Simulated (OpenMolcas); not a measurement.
# CH$_{2}$BN: excited-state calculation (part 1 of 4)

The run: excited-state calculation of CH$_{2}$BN, SMILES B1C=N1. Method and program: CASPT2/cc-pVDZ-DK, DKH2 (OpenMolcas 26.06).

The geometry comes from this level: GFN2-xTB.

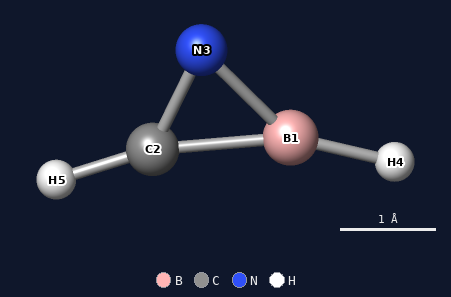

*The structure as given in the input (ball-and-stick view, seen at a tilt; atoms are numbered from 1 in the order of the input).*

Summary:

```tsv
quantity	value
outcome	converged
total energy	−118.526260 hartree
CASSCF energy	−118.225494 hartree
basis functions	52
hardware	1 thread of Arm Neoverse V2, 24 GiB of memory available, shared host
wall time	5.1 s
peak memory	0.38 GiB
```

Settings chosen away from the usual ones: fock set to G2 (from default).

Input file:
```
&GATEWAY
 BasisSet
 B.cc-pVDZ-DK....
 B1 -0.695180 -0.126390 -0.264490 angstrom
 End of Basis
 BasisSet
 C.cc-pVDZ-DK....
 C2 0.611740 0.300510 0.218960 angstrom
 End of Basis
 BasisSet
 N.cc-pVDZ-DK....
 N3 0.366640 -0.976610 0.219110 angstrom
 End of Basis
 BasisSet
 H.cc-pVDZ-DK....
 H4 -1.756790 -0.056700 -0.690500 angstrom
 H5 1.473590 0.859180 0.516910 angstrom
 End of Basis

&SEWARD
 Relativistic=R02E00

&RASSCF
 FileOrb=$CurrDir/step2.RasOrb
 Spin=1
 Nactel=6 0 0
 Inactive=7
 Ras2=6
 CIRoot=5 5 1
 OrbListing=Nothing

&CASPT2
 Multistate=all
 IPEA=0
 Sig2=0.3
 FockType=G2
```

Run as:
```bash
export MOLCAS_MEM=1860
pymolcas step9.inp > step9.log
```

Output:
```
--- Start Module: gateway ---

                                              &GATEWAY

                       available to each process: 1.9 GB of memory, 1 thread

++    Symmetry information:
      ---------------------

                    Character Table for C1

                             E
                    a        1  x, y, xy, Rz, z, xz, Ry, yz, Rx, I
--

++    Basis set information:
      ----------------------

      Basis set label: B.CC-PVDZ-DK.........

      Electronic valence basis set:
      ------------------
      Associated Effective Charge   5.000000 au
      Associated Actual Charge      5.000000 au
      Nuclear Model: Point charge

      Shell  nPrim  nBasis  Cartesian Spherical Contaminant
         s       9       3        X
         p       4       2        X
         d       1       1                 X

      Basis set label: C.CC-PVDZ-DK.........

      Electronic valence basis set:
      ------------------
      Associated Effective Charge   6.000000 au
      Associated Actual Charge      6.000000 au
      Nuclear Model: Point charge

      Shell  nPrim  nBasis  Cartesian Spherical Contaminant
         s       9       3        X
         p       4       2        X
         d       1       1                 X

      Basis set label: N.CC-PVDZ-DK.........

      Electronic valence basis set:
      ------------------
      Associated Effective Charge   7.000000 au
      Associated Actual Charge      7.000000 au
      Nuclear Model: Point charge

      Shell  nPrim  nBasis  Cartesian Spherical Contaminant
         s       9       3        X
         p       4       2        X
         d       1       1                 X

      Basis set label: H.CC-PVDZ-DK.........

      Electronic valence basis set:
      ------------------
      Associated Effective Charge   1.000000 au
      Associated Actual Charge      1.000000 au
      Nuclear Model: Point charge

      Shell  nPrim  nBasis  Cartesian Spherical Contaminant
         s       4       2        X
         p       1       1        X
--

++    Molecular structure info:
      -------------------------

                    ************************************************
                    **** Cartesian Coordinates / bohr, angstrom ****
                    ************************************************

     Center  Label                x              y              z                     x              y              z
        1      B1              -1.313700      -0.238842      -0.499814             -0.695180      -0.126390      -0.264490
        2      C2               1.156021       0.567882       0.413774              0.611740       0.300510       0.218960
        3      N3               0.692849      -1.845525       0.414058              0.366640      -0.976610       0.219110
        4      H4              -3.319852      -0.107147      -1.304856             -1.756790      -0.056700      -0.690500
        5      H5               2.784682       1.623615       0.976818              1.473590       0.859180       0.516910

                    ***************************************
                    *    InterNuclear Distances / bohr    *
                    ***************************************

               1 B1            2 C2            3 N3            4 H4            5 H5
    1 B1       0.000000
    2 C2       2.754082        0.000000
    3 N3       2.728155        2.457450        0.000000
    4 H4       2.165660        4.841776        4.698765        0.000000
    5 H5       4.737712        2.020922        4.089914        6.742915        0.000000

                    *******************************************
                    *    InterNuclear Distances / angstrom    *
                    *******************************************

               1 B1            2 C2            3 N3            4 H4            5 H5
    1 B1       0.000000
    2 C2       1.457397        0.000000
    3 N3       1.443677        1.300427        0.000000
    4 H4       1.146018        2.562157        2.486479        0.000000
    5 H5       2.507089        1.069426        2.164289        3.568197        0.000000

                    **************************************
                    *    Valence Bond Angles / degree    *
                    **************************************
                          Atom centers                 Phi
                      2 C2       1 B1       3 N3        53.26
                      2 C2       1 B1       4 H4       159.42
                      3 N3       1 B1       4 H4       147.32
                      1 B1       2 C2       3 N3        62.83
                      1 B1       2 C2       5 H5       165.50
                      3 N3       2 C2       5 H5       131.67
                      1 B1       3 N3       2 C2        63.91

           ***************************************************************
           *              Valence Dihedral Angles / degree               *
           ***************************************************************
                    Atom centers                       Phi1     Phi2     Theta
           3 N3       1 B1       2 C2       5 H5         53.26   165.50  -179.97
           4 H4       1 B1       2 C2       5 H5        159.42   165.50     0.26
           3 N3       2 C2       1 B1       4 H4         62.83   159.42  -179.77
           2 C2       3 N3       1 B1       4 H4         63.91   147.32   179.85
           1 B1       3 N3       2 C2       5 H5         63.91   131.67   179.99
--

            Nuclear Potential Energy             51.73485690 au

--- Stop Module: gateway /rc=_RC_ALL_IS_WELL_ ---

--- Start Module: seward ---

                                              &SEWARD

                       available to each process: 1.9 GB of memory, 1 thread

               SEWARD will generate:
                  Multipole Moment integrals up to order  2
                  Kinetic Energy integrals
                  Nuclear Attraction integrals (point charge)
                  One-Electron Hamiltonian integrals
                  Velocity integrals
                  Relativistic Douglas-Kroll-Hess integrals:
                    - Parametrization         : EXP
                    - DKH order of Hamiltonian: 2
                    - DKH order of Properties : 0
                         - multipole moment operators
                         - electric potential operators
                         - contact operators
                  Orbital angular momentum around (  0.2196  -0.5158   0.1263 )
                  Velocity quadrupole around (  0.2196  -0.5158   0.1263 )
                  Two-Electron Repulsion integrals

                   Integrals are discarded if absolute value <: 1.00E-14
                   Integral cutoff threshold is set to       <: 1.00E-16

            Nuclear Potential Energy             51.73485690 au

      Basis set specifications :
      Symmetry species         a
      Basis functions           52

--- Stop Module: seward /rc=_RC_ALL_IS_WELL_ ---

--- Start Module: rasscf ---

                                              &RASSCF

                       available to each process: 1.9 GB of memory, 1 thread

      Header of the ONEINT file:
      --------------------------

      OrdInt status: non-squared

      Cartesian coordinates in angstrom:
      -----------------------------------------------------
      No.  Label        X            Y            Z
      -----------------------------------------------------
       1   B1        -0.69518000  -0.12639000  -0.26449000
       2   C2         0.61174000   0.30051000   0.21896000
       3   N3         0.36664000  -0.97661000   0.21911000
       4   H4        -1.75679000  -0.05670000  -0.69050000
       5   H5         1.47359000   0.85918000   0.51691000
      -----------------------------------------------------
      Nuclear repulsion energy =   51.73485690

++    Wave function specifications:
      -----------------------------

      Number of closed shell electrons          14
      Number of electrons in active shells       6
      Max number of holes in RAS1 space          0
      Max nr of electrons in RAS3 space          0
      Number of inactive orbitals                7
      Number of active orbitals                  6
      Number of secondary orbitals              39
      Spin quantum number                      0.0
      State symmetry                             1
--

++    Orbital specifications:
      -----------------------

      Symmetry species                           1
                                                 a
      Frozen orbitals                            0
      Inactive orbitals                          7
      Active orbitals                            6
      RAS1 orbitals                              0
      RAS2 orbitals                              6
      RAS3 orbitals                              0
      Secondary orbitals                        39
      Deleted orbitals                           0
      Number of basis functions                 52
--

++    CI expansion specifications:
      ----------------------------

      Number of CSFs                           175
      Number of spin combinations              210
      Number of determinants                   400
      Number of root(s) required                 5
      Root chosen for geometry opt.              5
      CI roots used                              1     2     3     4     5
      weights                                0.200 0.200 0.200 0.200 0.200
      highest root included in the CI            5
      max. size of the explicit Hamiltonian    175
--

++    Optimization specifications:
      ----------------------------

      RASSCF algorithm: Conventional
      Maximum number of macro iterations       200
      Maximum number of SX iterations          100
      Threshold for RASSCF energy            1.000E-08
      Threshold for max MO rotation          1.000E-01
      Threshold for max BLB element          1.000E-04
      Level shift parameter                  5.000E-01
      Make Quasi-Newton update
--

      The MO-coefficients are taken from the file:
      step2.RasOrb
      Title: RASSCF average (pseudo-natural) orbitals

      Total molecular charge    0.00

      ************************************************************************************************************************
      *                                            Wave function control section                                             *
      ************************************************************************************************************************

                                         RASSCF iterations: Energy and convergence statistics
                                         ----------------------------------------------------

          iter iter root      energy       change     param      element    value   shift minimum  type update hh:mm:ss
 Nr of preliminary CI iterations:   1
        1   1    3    0  -118.01385204    0.00E+00   2.00E-05    7  12 1  3.96E-06   0.23   0.00    SX    NO    0:00:00
        2   1    3    0  -118.01385204   -4.29E-10   1.44E-05    7  12 1  2.20E-06   0.23   0.00    SX    NO    0:00:00
        3   1    3    0  -118.01385204   -1.50E-10   1.22E-05    7  12 1  1.28E-06   0.23   0.00    SX    NO    0:00:00
        4   1    3    0  -118.01385204   -7.60E-11   1.01E-05    7  12 1  7.86E-07   0.23   0.00    SX    NO    0:00:00
      Convergence after  4 iterations
        5   1    3    0  -118.01385204   -4.40E-11   1.01E-05    6   8 1 -5.54E-07   0.23   0.00    SX    NO    0:00:00

      ************************************************************************************************************************
                                                      Wave function printout:
                       occupation of active orbitals, and spin coupling of open shells (u,d: Spin up or down)
      ************************************************************************************************************************

      Note: transformation to natural orbitals
      has been made, which may change the order of the CSFs.

      printout of CI-coefficients larger than  0.05 for root  1
      energy=    -118.225494
      conf/sym  111111     Coeff  Weight
             1  222000  -0.97285 0.94643
             2  22ud00  -0.06573 0.00432
             7  2u200d   0.05384 0.00290
            11  220200   0.14643 0.02144
            34  202002   0.06335 0.00401
            51  u2ud0d  -0.05380 0.00289

      printout of CI-coefficients larger than  0.05 for root  2
      energy=    -118.031065
      conf/sym  111111     Coeff  Weight
             5  2u2d00   0.73755 0.54398
             6  2u20d0   0.09545 0.00911
             8  u22d00  -0.61185 0.37436
             9  u220d0  -0.09647 0.00931
            18  2udud0  -0.14674 0.02153
            23  u2d200  -0.05918 0.00350
            24  u2dud0   0.09985 0.00997
            32  202u0d  -0.05275 0.00278
            57  2u0d20   0.05784 0.00335
            98  uud20d   0.06775 0.00459
           110  u02d02  -0.05053 0.00255

      printout of CI-coefficients larger than  0.05 for root  3
      energy=    -118.013602
      conf/sym  111111     Coeff  Weight
             5  2u2d00  -0.14641 0.02144
             6  2u20d0   0.75359 0.56789
             9  u220d0  -0.57523 0.33089
            17  2ud200  -0.08834 0.00780
            18  2udud0  -0.06558 0.00430
            19  2ud020   0.07882 0.00621
            23  u2d200   0.09206 0.00847
            25  u2d020  -0.07671 0.00589
            33  2020ud   0.05284 0.00279
            56  2u02d0  -0.12280 0.01508
            64  u202d0   0.10097 0.01019
           100  uududd   0.05433 0.00295
           156  uuuddd   0.05734 0.00329

      printout of CI-coefficients larger than  0.05 for root  4
      energy=    -117.916938
      conf/sym  111111     Coeff  Weight
             5  2u2d00  -0.61293 0.37568
             6  2u20d0  -0.08424 0.00710
             8  u22d00  -0.75193 0.56540
            17  2ud200   0.10483 0.01099
            18  2udud0   0.10281 0.01057
            24  u2dud0   0.07622 0.00581
            54  uu2d0d  -0.05116 0.00262

      printout of CI-coefficients larger than  0.05 for root  5
      energy=    -117.882161
      conf/sym  111111     Coeff  Weight
             5  2u2d00  -0.06993 0.00489
             6  2u20d0   0.57417 0.32967
             8  u22d00  -0.07351 0.00540
             9  u220d0   0.74615 0.55675
            18  2udud0  -0.13070 0.01708
            19  2ud020   0.05314 0.00282
            23  u2d200  -0.12632 0.01596
            25  u2d020   0.11982 0.01436
            33  2020ud   0.06462 0.00418
            39  ud20ud   0.06742 0.00455
            56  2u02d0  -0.08680 0.00753
            64  u202d0  -0.13229 0.01750

      Natural orbitals and occupation numbers for root  1
      sym 1:   1.991004   1.978145   1.935011   0.058990   0.009969   0.026880

      Natural orbitals and occupation numbers for root  2
      sym 1:   1.978771   1.000040   1.951110   1.006635   0.042273   0.021171

      Natural orbitals and occupation numbers for root  3
      sym 1:   1.976465   1.005992   1.912879   0.104237   0.983526   0.016902

      Natural orbitals and occupation numbers for root  4
      sym 1:   1.008923   1.976552   1.957630   1.011049   0.031239   0.014607

      Natural orbitals and occupation numbers for root  5
      sym 1:   1.007735   1.975263   1.900455   0.116785   0.985760   0.014002

      ************************************************************************************************************************
      *                                                    Final results                                                     *
      ************************************************************************************************************************

++    Final optimization conditions:
      ------------------------------

      Average CI energy                            -118.01385204
      RASSCF energy for state  5                   -117.88216121
      Super-CI energy                                -0.00000000
      RASSCF energy change                           -0.00000000
      Max change in MO coefficients              -1.820E-05
      Max non-diagonal density matrix element     1.015E-05
      Maximum BLB matrix element                 -5.537E-07
      (orbital pair   6,   8 in symmetry   1)
      Norm of electronic gradient            1.678E-01
--

      Final state energy(ies):
      ------------------------

::    RASSCF root number  1 Total energy:   -118.22549413
::    RASSCF root number  2 Total energy:   -118.03106481
::    RASSCF root number  3 Total energy:   -118.01360178
::    RASSCF root number  4 Total energy:   -117.91693824
::    RASSCF root number  5 Total energy:   -117.88216121
      Von Neumann Entropy (Root   1) =  0.33988

      Mulliken population analysis for root number:  1
      -----------------------------------------------

++    Molecular charges:
      ------------------

      Mulliken charges per centre
      ---------------------------

                B1      C2      N3      H4      H5
      Total    4.9311  5.9935  7.1329  1.0132  0.9293

      N-E      0.0689  0.0065 -0.1329 -0.0132  0.0707

      Total electronic charge=   20.000000

      Total            charge=   -0.000000
--

      Expectation values of various properties for root number:  1
      -----------------------------------------------------------

++    Molecular properties:
      ---------------------
```
